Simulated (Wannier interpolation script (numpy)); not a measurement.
# Spin Hall conductance of a honeycomb Ge sheet capped with I on both sides

Honeycomb Ge sheet capped with I on both sides, a = 4.307 Å in the plane, relaxed without spin–orbit coupling. The sum runs over 140 × 140 × 1 k-points of a Wannier model, built from a PBE run with spin–orbit coupling in the unnamed code on 4 × 4 × 1 points, with Fermi occupations at 300 K. The spin points along the normal z, the current along x and the field along y; exchanging x and y turns the sign.

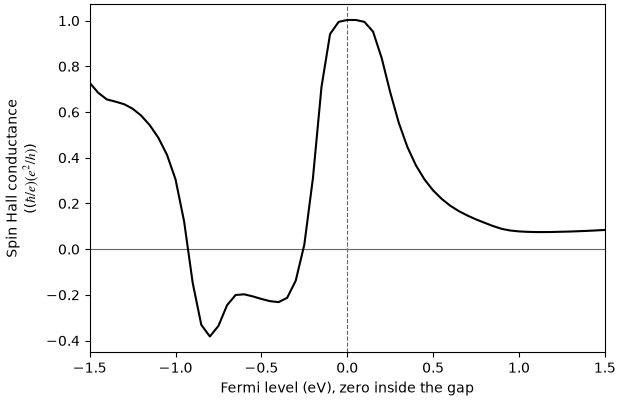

With the Fermi level in the gap the spin Hall conductance is 1.00 (ħ/e)(e²/h). The Z₂ index of the filled bands is 1, so at this level of theory the sheet is a quantum spin Hall insulator. If the spin along the normal were conserved, the plateau would lie at exactly 1 in size; spin–orbit mixing and small errors of the model move it. Functionals of this kind can err on the order of bands near so small a gap, so a hybrid functional may find an ordinary insulator. The shift moves the filling alone; the bands stay those of the pure crystal. Impurity scattering (skew scattering, side jump) isn't included. Whether such a sheet can be made isn't tested here.

Unless a measurement is named, the values are calculated.

Run time: 6.3 s on 4 threads of Arm Neoverse V1, shared host (Wannier interpolation script, sums over meshes up to 140×140×1, PBE, spin-orbit, GeI, 4 atoms, k-mesh 4×4×1, cutoff 420 eV). The earlier runs whose files it reads are not counted.
